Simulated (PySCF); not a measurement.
## Geometry relaxation of GeH2SCl

GeH2SCl, multiplicity 2, SMILES [S][GeH2][Cl], computed with HF/6-31G*, UHF, dispersion D3(BJ) (PySCF 2.14.0).

The geometry: force field.

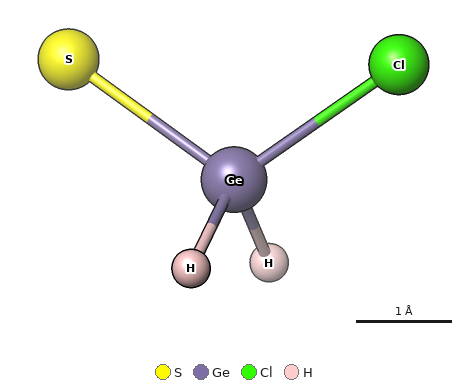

**Figure 1.** The starting structure (ball-and-stick view, seen at a tilt). Sticks mark near contacts. Bond lengths as drawn: Cl–Ge 2.19 Å, Ge–H 1.55 to 1.61 Å and Ge–S 2.21 Å.

## The input (calc.py)
```python
from pyscf import gto, scf
from pyscf.geomopt.geometric_solver import kernel as optimise

mol = gto.Mole()
mol.atom = 'geometry.xyz'
mol.max_memory = 1860
mol.charge = 0
mol.basis = '6-31g*'
mol.verbose = 3
mol.spin = 1
mol.cart = True
mol.build()

myscf = scf.UHF(mol)
myscf.disp = 'd3bj'
converged, mol_eq = optimise(myscf, maxsteps=100)
print('converged:', converged)
print(mol_eq.tostring())

myscf.reset(mol_eq)
mol = mol_eq
myscf.kernel()
if not myscf.converged:
    myscf = myscf.newton().run(myscf.mo_coeff, myscf.mo_occ)
e_tot = myscf.e_tot
print('E(%s) = %.9f' % ('HF', e_tot))
```

## File geometry.xyz
```
5
ClGeH2S
S      0.945400     0.258700     1.880200
Ge     0.014700    -0.124600    -0.086900
Cl    -1.370400     1.477700    -0.644800
H      1.218100    -0.217600    -1.150000
H     -0.757900    -1.467900    -0.039900
```

Machine: 1 thread of Arm Neoverse V2, 24 GiB of memory available, shared host.

Launched with:
```bash
OMP_NUM_THREADS=1 python calc.py
```

## The program's output
```
#|     Arguments passed to driver run_optimizer():      |#
customengine              <pyscf.geomopt.geometric_solver.PySCFEngine object>
maxiter                   100
----------------------------------------------------------
Custom engine selected.
Bonds will be generated from interatomic distances less than 1.20 times sum of covalent radii
15 internal coordinates being used (instead of 15 Cartesians)
Internal coordinate system (atoms numbered from 1):
Distance 1-2
Distance 2-3
Distance 2-4
Distance 2-5
Angle 1-2-3
Angle 1-2-4
Angle 1-2-5
Angle 3-2-4
Angle 3-2-5
Angle 4-2-5
Translation-X 1-5
Translation-Y 1-5
Translation-Z 1-5
Rotation-A 1-5
Rotation-B 1-5
Rotation-C 1-5
<class 'geometric.internal.Distance'> : 4
<class 'geometric.internal.Angle'> : 6
<class 'geometric.internal.TranslationX'> : 1
<class 'geometric.internal.TranslationY'> : 1
<class 'geometric.internal.TranslationZ'> : 1
<class 'geometric.internal.RotationA'> : 1
<class 'geometric.internal.RotationB'> : 1
<class 'geometric.internal.RotationC'> : 1
> ===== Optimization Info: ====
> Job type: Energy minimization
> Maximum number of optimization cycles: 100
> Initial / maximum trust radius (Angstrom): 0.100 / 0.300
> Convergence Criteria:
> Will converge when all 5 criteria are reached:
>  |Delta-E| < 1.00e-06
>  RMS-Grad  < 3.00e-04
>  Max-Grad  < 4.50e-04
>  RMS-Disp  < 1.20e-03
>  Max-Disp  < 1.80e-03
> === End Optimization Info ===

Geometry optimization cycle 1
Cartesian coordinates (Angstrom)
 Atom        New coordinates             dX        dY        dZ
   S   0.945400   0.258700   1.880200    0.000000  0.000000  0.000000
  Ge   0.014700  -0.124600  -0.086900   -0.000000  0.000000  0.000000
  Cl  -1.370400   1.477700  -0.644800    0.000000  0.000000  0.000000
   H   1.218100  -0.217600  -1.150000    0.000000  0.000000  0.000000
   H  -0.757900  -1.467900  -0.039900    0.000000  0.000000  0.000000

WARN: Mole.unit (angstrom) is changed to Bohr

WARN: HOMO -0.281707840817397 >= LUMO -0.281707840817397

converged SCF energy = -2933.31222718283  <S^2> = 0.75794732  2S+1 = 2.0079316
--------------- UHF_Scanner gradients ---------------
         x                y                z
0 S     0.0021782477    -0.0005685098     0.0019338263
1 Ge    -0.0123555267     0.0058256738     0.0173338929
2 Cl    -0.0091839092     0.0106406180    -0.0028995143
3 H     0.0204850676    -0.0057143903    -0.0156287925
4 H    -0.0011238794    -0.0101833918    -0.0007394124
----------------------------------------------
cycle 1: E = -2933.31222718  dE = -2933.31  norm(grad) = 0.0387802
Step    0 : Gradient = 1.734e-02/2.639e-02 (rms/max) Energy = -2933.3122271828
Hessian Eigenvalues: 5.00000e-02 5.00000e-02 5.00000e-02 ... 1.85204e-01 1.95230e-01 2.34860e-01

Geometry optimization cycle 2
Cartesian coordinates (Angstrom)
 Atom        New coordinates             dX        dY        dZ
   S   0.944184   0.259607   1.869339   -0.001216  0.000907 -0.010861
  Ge   0.040925  -0.146724  -0.097790    0.026225 -0.022124 -0.010890
  Cl  -1.319164   1.425614  -0.651309    0.051236 -0.052086 -0.006509
   H   1.145088  -0.178921  -1.114897   -0.073012  0.038679  0.035103
   H  -0.761132  -1.433275  -0.046744   -0.003232  0.034625 -0.006844
converged SCF energy = -2933.31568570043  <S^2> = 0.75772739  2S+1 = 2.0077125
--------------- UHF_Scanner gradients ---------------
         x                y                z
0 S     0.0001912980     0.0001955706    -0.0007948485
1 Ge     0.0036530188     0.0000823186    -0.0042246875
2 Cl     0.0005522853    -0.0006968769     0.0004011976
3 H    -0.0064509256    -0.0011946888     0.0061405489
4 H     0.0020543236     0.0016136765    -0.0015222105
----------------------------------------------
cycle 2: E = -2933.3156857  dE = -0.00345852  norm(grad) = 0.0110791
Step    1 : Displace = 5.677e-02/8.977e-02 (rms/max) Trust = 1.000e-01 (=) Grad = 4.955e-03/8.986e-03 (rms/max) E (change) = -2933.3156857004 (-3.459e-03) Quality = 0.860
Hessian Eigenvalues: 5.00000e-02 5.00000e-02 5.00000e-02 ... 1.85830e-01 2.00365e-01 2.34475e-01

Geometry optimization cycle 3
Cartesian coordinates (Angstrom)
 Atom        New coordinates             dX        dY        dZ
   S   0.937436   0.256350   1.874428   -0.006748 -0.003257  0.005089
  Ge   0.041836  -0.149481  -0.097597    0.000911 -0.002757  0.000193
  Cl  -1.319017   1.423528  -0.650717    0.000147 -0.002086  0.000592
   H   1.162838  -0.169511  -1.135782    0.017750  0.009410 -0.020885
   H  -0.773192  -1.434586  -0.031733   -0.012060 -0.001311  0.015011
converged SCF energy = -2933.31594644403  <S^2> = 0.75773923  2S+1 = 2.0077243
--------------- UHF_Scanner gradients ---------------
         x                y                z
0 S     0.0000429415     0.0002643275    -0.0003070279
1 Ge    -0.0018124341     0.0008665042     0.0015521403
2 Cl     0.0004562804    -0.0006370266     0.0004056329
3 H     0.0012606686    -0.0004460452    -0.0010281205
4 H     0.0000525435    -0.0000477599    -0.0006226249
----------------------------------------------
cycle 3: E = -2933.31594644  dE = -0.000260744  norm(grad) = 0.00325997
Step    2 : Displace = 1.617e-02/2.910e-02 (rms/max) Trust = 1.414e-01 (+) Grad = 1.458e-03/2.539e-03 (rms/max) E (change) = -2933.3159464440 (-2.607e-04) Quality = 0.902
Hessian Eigenvalues: 5.00000e-02 5.00000e-02 5.00000e-02 ... 1.91026e-01 2.13293e-01 2.38172e-01

Geometry optimization cycle 4
Cartesian coordinates (Angstrom)
 Atom        New coordinates             dX        dY        dZ
   S   0.936625   0.251903   1.875066   -0.000811 -0.004447  0.000637
  Ge   0.043635  -0.150141  -0.099649    0.001799 -0.000660 -0.002052
  Cl  -1.318354   1.424303  -0.654563    0.000663  0.000775 -0.003846
   H   1.160664  -0.165053  -1.136550   -0.002174  0.004459 -0.000769
   H  -0.772670  -1.434712  -0.025703    0.000523 -0.000126  0.006029
converged SCF energy = -2933.31596880378  <S^2> = 0.75773894  2S+1 = 2.007724
--------------- UHF_Scanner gradients ---------------
         x                y                z
0 S     0.0000813845     0.0001706914    -0.0000985198
1 Ge    -0.0002925782     0.0002941986     0.0003195584
2 Cl     0.0000502141    -0.0001022860     0.0001493868
3 H     0.0003030607    -0.0001540403    -0.0001048037
4 H    -0.0001420810    -0.0002085636    -0.0002656218
----------------------------------------------
cycle 4: E = -2933.3159688  dE = -2.23598e-05  norm(grad) = 0.000784753
Step    3 : Displace = 4.613e-03/6.075e-03 (rms/max) Trust = 2.000e-01 (+) Grad = 3.510e-04/5.237e-04 (rms/max) E (change) = -2933.3159688038 (-2.236e-05) Quality = 1.327
Hessian Eigenvalues: 5.00000e-02 5.00000e-02 5.00000e-02 ... 1.92492e-01 2.15341e-01 2.34044e-01

Geometry optimization cycle 5
Cartesian coordinates (Angstrom)
 Atom        New coordinates             dX        dY        dZ
   S   0.934967   0.247736   1.876344   -0.001658 -0.004167  0.001278
  Ge   0.044836  -0.150190  -0.100724    0.001202 -0.000049 -0.001074
  Cl  -1.317618   1.424224  -0.657572    0.000736 -0.000079 -0.003009
   H   1.158925  -0.162103  -1.139060   -0.001739  0.002950 -0.002509
   H  -0.771211  -1.433367  -0.020389    0.001459  0.001346  0.005315
converged SCF energy = -2933.3159735164  <S^2> = 0.75773898  2S+1 = 2.0077241
--------------- UHF_Scanner gradients ---------------
         x                y                z
0 S     0.0000431766     0.0000473148     0.0000054164
1 Ge     0.0000177436    -0.0002689767    -0.0000929446
2 Cl    -0.0000615569     0.0000490165     0.0000056906
3 H    -0.0000219545     0.0000296185     0.0001108524
4 H     0.0000225912     0.0001430270    -0.0000290148
----------------------------------------------
cycle 5: E = -2933.31597352  dE = -4.71262e-06  norm(grad) = 0.000356532
Step    4 : Displace = 4.102e-03/5.681e-03 (rms/max) Trust = 2.828e-01 (+) Grad = 1.594e-04/2.851e-04 (rms/max) E (change) = -2933.3159735164 (-4.713e-06) Quality = 1.061
Hessian Eigenvalues: 5.00000e-02 5.00000e-02 5.00000e-02 ... 1.92325e-01 2.25852e-01 2.33139e-01

Geometry optimization cycle 6
Cartesian coordinates (Angstrom)
 Atom        New coordinates             dX        dY        dZ
   S   0.934443   0.247048   1.876797   -0.000524 -0.000688  0.000454
  Ge   0.045016  -0.149746  -0.100738    0.000180  0.000445 -0.000014
  Cl  -1.317329   1.424436  -0.658064    0.000289  0.000212 -0.000492
   H   1.158445  -0.161829  -1.139931   -0.000480  0.000274 -0.000871
   H  -0.770675  -1.433609  -0.019464    0.000536 -0.000243  0.000924
converged SCF energy = -2933.31597388488  <S^2> = 0.7577397  2S+1 = 2.0077248
--------------- UHF_Scanner gradients ---------------
         x                y                z
0 S     0.0000219970     0.0000116517     0.0000037943
1 Ge     0.0000621763    -0.0000685378    -0.0000550842
2 Cl    -0.0000333376     0.0000275560    -0.0000097331
3 H    -0.0000141195     0.0000284021     0.0000554302
4 H    -0.0000367163     0.0000009280     0.0000055928
----------------------------------------------
cycle 6: E = -2933.31597388  dE = -3.68481e-07  norm(grad) = 0.000140199
```

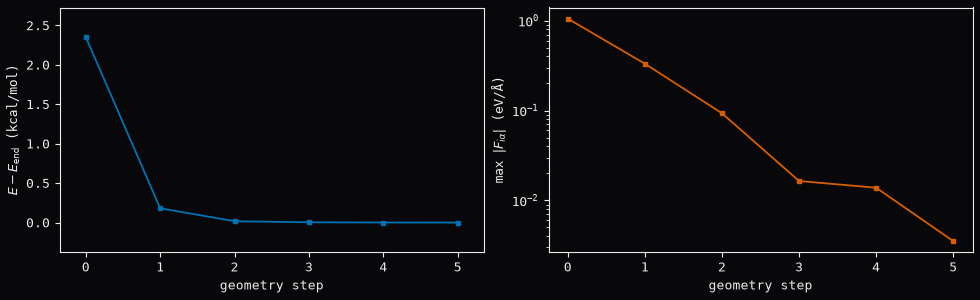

**Figure 2.** Progress of the relaxation, step by step (steps are counted from 0).

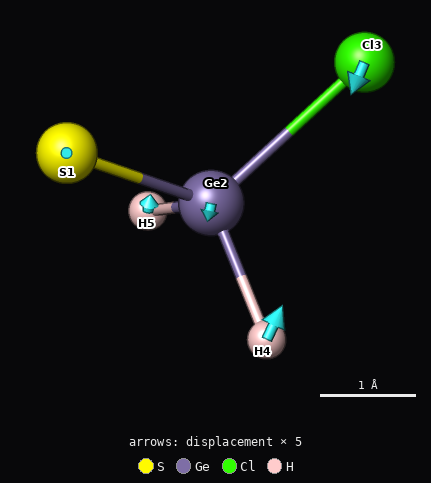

**Figure 3.** The starting structure with the displacements as teal arrows, magnified 5 times (ball-and-stick view, seen at a tilt). The two geometries are laid on each other by the best rigid fit. The atom that moves furthest after the best rigid fit is H4 (0.082 Å). Largest moves by element: H 0.082 Å, Cl 0.076 Å, Ge 0.042 Å, S 0.016 Å. Among the contacts that change: Ge2–H4 1.608 → 1.523 Å, Ge2–Cl3 2.190 → 2.155 Å, Ge2–H5 1.550 → 1.523 Å, S1–Ge2 2.210 → 2.204 Å. Among the angles that change: H4–Ge2–H5 110.0° → 114.9°, Cl3–Ge2–H4 110.3° → 106.9°, Cl3–Ge2–H5 109.1° → 106.9°. The energy falls by 2.35 kcal/mol in 5 geometry steps. Largest force component: 1.1 eV/Å at the start, 0.0035 eV/Å at the end. (Atoms are counted from 1 in the order of the input.)

```
Step    5 : Displace = 8.740e-04/1.095e-03 (rms/max) Trust = 3.000e-01 (+) Grad = 6.270e-05/1.077e-04 (rms/max) E (change) = -2933.3159738849 (-3.685e-07) Quality = 1.277
Hessian Eigenvalues: 5.00000e-02 5.00000e-02 5.00000e-02 ... 1.92325e-01 2.25852e-01 2.33139e-01
Converged! =D

converged: True
S           0.93444256        0.24704820        1.87679726
Ge          0.04501608       -0.14974568       -0.10073788
Cl         -1.31732899        1.42443620       -0.65806403
H           1.15844526       -0.16182925       -1.13993109
H          -0.77067490       -1.43360947       -0.01946426

WARN: HOMO -0.285296258879215 >= LUMO -0.285296258879215

converged SCF energy = -2933.31597388028  <S^2> = 0.75773949  2S+1 = 2.0077246
E(HF) = -2933.315973880
```

## Trajectory as extended XYZ (Å, eV, eV/Å), 6 frames, from step=0 to step=5
```
5
Properties=species:S:1:pos:R:3:forces:R:3 step=0 energy=-79819.49199
S     0.9454    0.2587    1.8802   -0.1120   0.0292  -0.0994
Ge    0.0147   -0.1246   -0.0869    0.6353  -0.2996  -0.8913
Cl   -1.3704    1.4777   -0.6448    0.4723  -0.5472   0.1491
H     1.2181   -0.2176   -1.1500   -1.0534   0.2938   0.8037
H    -0.7579   -1.4679   -0.0399    0.0578   0.5237   0.0380
5
Properties=species:S:1:pos:R:3:forces:R:3 step=1 energy=-79819.58611
S     0.9442    0.2596    1.8693   -0.0098  -0.0101   0.0409
Ge    0.0409   -0.1467   -0.0978   -0.1878  -0.0042   0.2172
Cl   -1.3192    1.4256   -0.6513   -0.0284   0.0358  -0.0206
H     1.1451   -0.1789   -1.1149    0.3317   0.0614  -0.3158
H    -0.7611   -1.4333   -0.0467   -0.1056  -0.0830   0.0783
5
Properties=species:S:1:pos:R:3:forces:R:3 step=2 energy=-79819.59320
S     0.9374    0.2564    1.8744   -0.0022  -0.0136   0.0158
Ge    0.0418   -0.1495   -0.0976    0.0932  -0.0446  -0.0798
Cl   -1.3190    1.4235   -0.6507   -0.0235   0.0328  -0.0209
H     1.1628   -0.1695   -1.1358   -0.0648   0.0229   0.0529
H    -0.7732   -1.4346   -0.0317   -0.0027   0.0025   0.0320
5
Properties=species:S:1:pos:R:3:forces:R:3 step=3 energy=-79819.59381
S     0.9366    0.2519    1.8751   -0.0042  -0.0088   0.0051
Ge    0.0436   -0.1501   -0.0996    0.0150  -0.0151  -0.0164
Cl   -1.3184    1.4243   -0.6546   -0.0026   0.0053  -0.0077
H     1.1607   -0.1651   -1.1365   -0.0156   0.0079   0.0054
H    -0.7727   -1.4347   -0.0257    0.0073   0.0107   0.0137
5
Properties=species:S:1:pos:R:3:forces:R:3 step=4 energy=-79819.59394
S     0.9350    0.2477    1.8763   -0.0022  -0.0024  -0.0003
Ge    0.0448   -0.1502   -0.1007   -0.0009   0.0138   0.0048
Cl   -1.3176    1.4242   -0.6576    0.0032  -0.0025  -0.0003
H     1.1589   -0.1621   -1.1391    0.0011  -0.0015  -0.0057
H    -0.7712   -1.4334   -0.0204   -0.0012  -0.0074   0.0015
5
Properties=species:S:1:pos:R:3:forces:R:3 step=5 energy=-79819.59395
S     0.9344    0.2470    1.8768   -0.0011  -0.0006  -0.0002
Ge    0.0450   -0.1497   -0.1007   -0.0032   0.0035   0.0028
Cl   -1.3173    1.4244   -0.6581    0.0017  -0.0014   0.0005
H     1.1584   -0.1618   -1.1399    0.0007  -0.0015  -0.0029
H    -0.7707   -1.4336   -0.0195    0.0019   0.0000  -0.0003
```

## Results in brief

```csv
quantity,value
outcome,converged
total energy,−2933.315974 hartree
dispersion energy,−0.036745 hartree
basis functions,77
⟨S²⟩,0.758
dipole moment,2.26 D
wall time,51 s
peak memory,0.17 GiB
```
